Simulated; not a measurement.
# Atoms in PtC

PtC in the cubic space group Fm3̄m; a = 4.417 Å. Cell and atoms were relaxed with PBEsol.

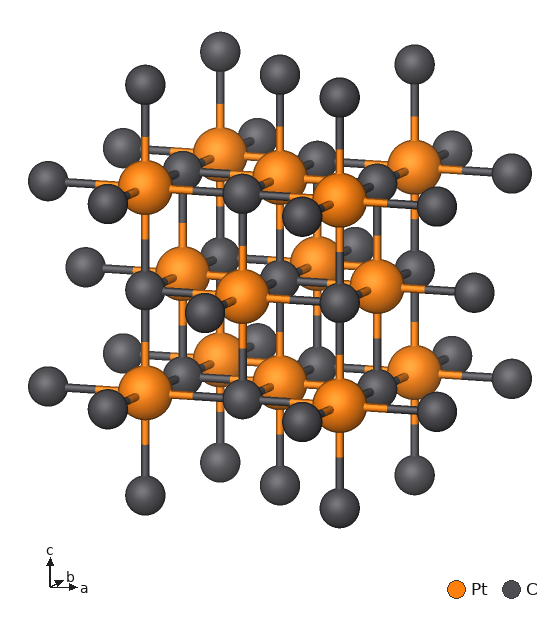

Atoms beyond the cell are drawn where they complete the neighbours of those inside.

## Read from the plot

1. By how many C atoms is Pt surrounded, and in which shape?
2. And seen from C: to which atoms is it bound?
3. Which formula do these two numbers give?

## Answers

1. Six C, at the corners of a regular octahedron, 2.21 Å away.
2. To six Pt.
3. Each Pt has 6 bonds to C and each C has 6 to Pt, so there is 6/6 = 1 C for each Pt: PtC.

This arrangement was built for the calculation; it isn't taken from a measured crystal.
